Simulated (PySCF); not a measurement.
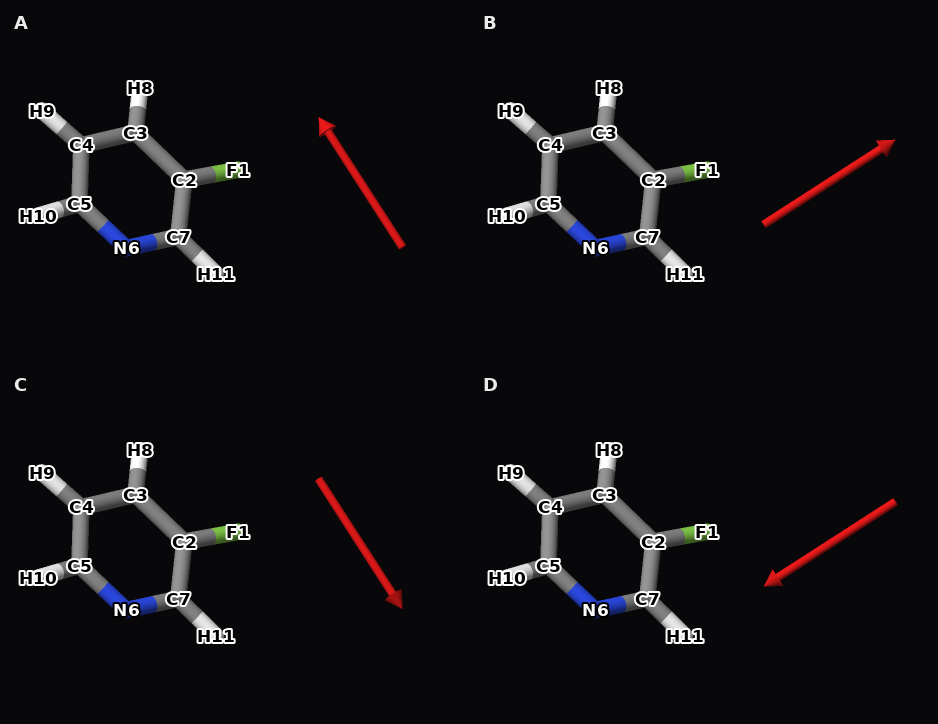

The same molecule four times, each with an arrow. Computed geometry: GFN2-xTB optimisation. No frequency run is at hand to confirm it as a minimum. Properties computed with PBE0/pcSseg-1, gas phase (PySCF 2.14.0).

Which arrow points along the dipole moment, from the negative to the positive end?

Answer. A. The dipole moment is 2.05 D; it points from the side of H11 to the side of H9 (the outermost atoms at the two ends).

The PBE0/pcSseg-1 NMR shielding run behind this (11 atoms in its input) took 16 s (wall time) on one thread (processor not recorded).
